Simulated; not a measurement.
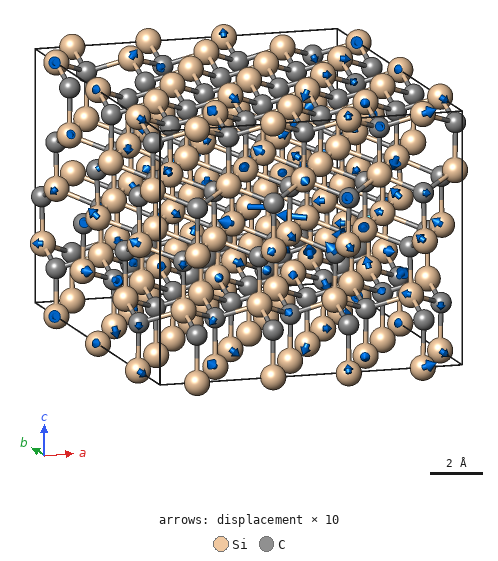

A relaxation of a defect cell of composition Si₉₆C₉₅. The starting structure is drawn; blue arrows show the displacements, 10 times their true length.

A ball-and-stick model of the cell of the calculation (origin shifted), seen slightly off an axis.

Level of theory: DFT, PBEsol, PAW, plane waves. Set-up: plane-wave cutoff 420 eV; k-point mesh 1 × 1 × 1; mesh shifted by (0.25, 0.25, 0.25); collinear spin; atoms relaxed in a fixed cell; force threshold 0.03 eV/Å; at most 80 steps.

Question: Atoms of which element are displaced furthest, and by how much?

Answer: Silicon: up to 0.16 Å, against 0.10 Å for carbon.

Question: What happened in the run?

Answer: The atom that moves furthest is a Si atom (0.16 Å roughly along [1 −1 0]). Largest moves by element: Si 0.16 Å, C 0.10 Å. The lattice vectors keep their values. Among the contacts that change: C–Si 1.783 → 1.885 Å, C–Si 1.799 → 1.891 Å, C–Si 1.975 → 1.885 Å, C–Si 1.849 → 1.922 Å. Among the angles between lasting bonds that change: C–Si–C 109.9° → 104.4°, C–Si–C 114.1° → 109.3°, C–Si–C 109.6° → 105.6°. Over 4 geometry steps the energy falls by 3.142 eV per cell of the calculation. Largest force component: 2 eV/Å at the start, 0.026 eV/Å at the end. The run took 29 s on 1 × NVIDIA GB300 Max-Q with 8 threads of Arm Neoverse-V2, peak memory 2.6 GiB.
